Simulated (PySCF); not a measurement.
# C₁₀H₁₀O₃W (WCpEt(CO)3): what the fields show

Input file:

```
{"job": {"kind": "uv", "xc": "B3LYP", "basis": "def2-SVPD", "ip": false, "nstates": 10}, "charge": 0, "multiplicity": 1}
W     -0.601931     0.046608     0.033106
C      0.743460    -0.224964     2.001999
C     -0.173426    -1.307612     1.938938
C     -1.488662    -0.768074     2.037370
C     -1.373980     0.651306     2.157710
C      0.010754     0.984615     2.131332
H      1.827435    -0.307616     1.942959
H      0.087254    -2.361269     1.852994
H     -2.414527    -1.340386     2.057945
H     -2.197234     1.353500     2.278370
H      0.434598     1.984099     2.214734
C      1.525002    -0.051179    -0.925613
C      1.754612     0.049488    -2.421508
H      1.927406    -1.005394    -0.548992
H      2.072277     0.754793    -0.410725
H      2.831487    -0.020767    -2.654188
H      1.253350    -0.756203    -2.978066
H      1.398438     1.004330    -2.835942
C     -0.373878     1.707777    -1.030608
O     -0.214197     2.697990    -1.595541
C     -2.417131     0.260815    -0.755353
O     -3.476856     0.380065    -1.190547
C     -0.642691    -1.422851    -1.303164
O     -0.649230    -2.309568    -2.037250
```

Command:

```sh
OMP_NUM_THREADS=2 python probes_run.py task.json out
```

Geometry: PBE0-D3(BJ)/def2-SVP; core potentials replace the inner electrons of W.

These are results of B3LYP/def2-SVPD, SCF density, gas phase, scalar-relativistic core potentials on the heavy atoms (PySCF 2.14.0), not measurements.

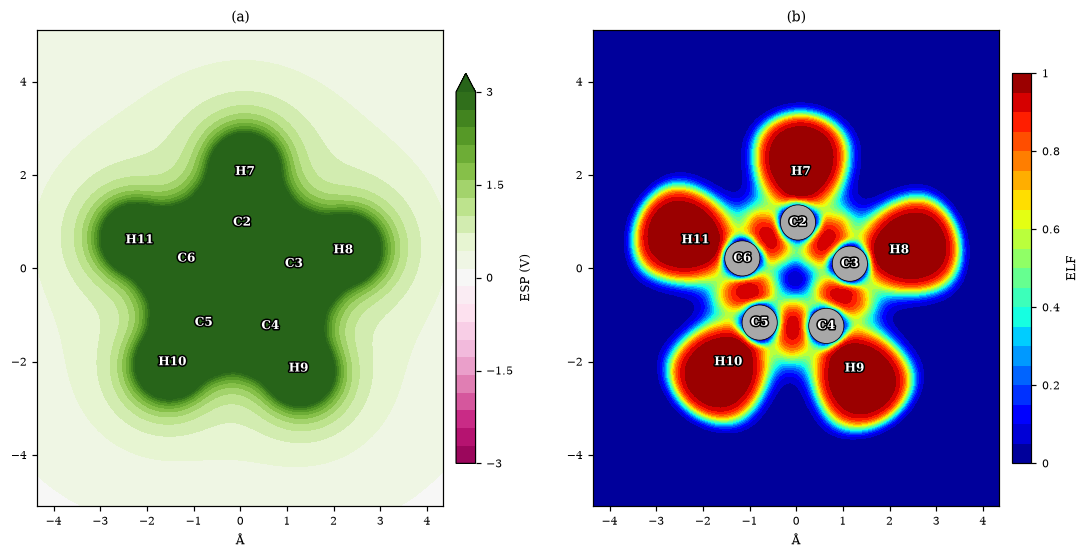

Figure 1. (a) molecular electrostatic potential; (b) electron localisation function on the plane of atoms C3, C2 and H7. Grey discs cover the atomic cores in the ELF map.

Question: What does the map show?

Answer: The section cuts through C and H sites. C–C (1.42 Å): the ELF peaks at about 0.95 between the atoms; localised, covalent bonding. C–H (1.09 Å): the ELF climbs to about 1 towards the hydrogen, as it does in any bond to H: a covalent bond by its length. The potential has no marked negative region in this plane.

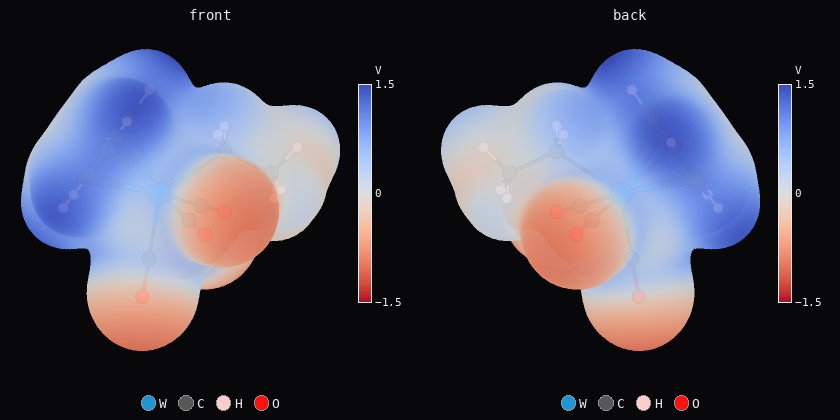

Figure 2. The molecular electrostatic potential painted on the density surface at 0.002 e/bohr³, seen from the front and from behind; red is negative and blue positive.

Question: Which sites attract a positive test charge, and which a negative one?

Answer: A positive charge is drawn to the negative regions and a negative charge to the positive ones. The most negative region (about −0.9 V, or −21 kcal/mol for a unit charge) lies over O20, O22 and O24, the most positive (about +1.4 V, or +32 kcal/mol for a unit charge) over H7, H8 and H11.

Question: How polar is the molecule by this calculation?

Answer: Its dipole moment is 4.49 D.

Time and hardware: the TDDFT B3LYP/def2-SVPD run behind this (24 atoms in its input) took 1.8 min of wall time on 2 threads of Intel Xeon 6975P-C, with a peak memory of 2.9 GiB. The host was shared with other jobs.
